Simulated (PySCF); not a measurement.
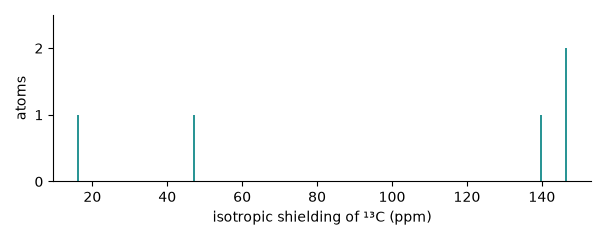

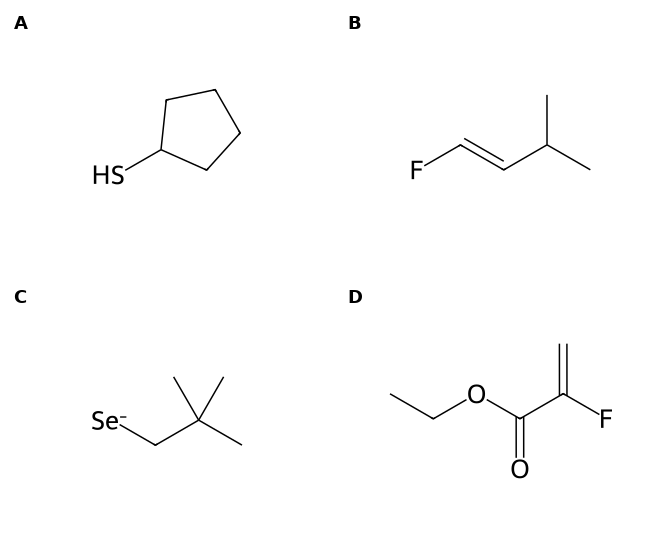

The sticks are computed shieldings of one of the molecules, for one fixed geometry (PBE0-D3(BJ)/def2-SVP) with near-equal lines merged to their mean. Low shielding means a high chemical shift. Method: GIAO WP04/pcSseg-1 NMR shielding, non-relativistic, gas phase (PySCF 2.14.0).

### Match the spectrum to a structure.

B, `CC(C)/C=C/F`. Its 5 C atoms give lines at 16.1, 47.2, 139.7, 146.5 (2 atoms) ppm.

Timing: 4 timed runs behind this (WP04/pcSseg-1 NMR shielding; inputs of 15 to 17 atoms) needed 15 to 24 s of wall time each, on one thread (processor not recorded).
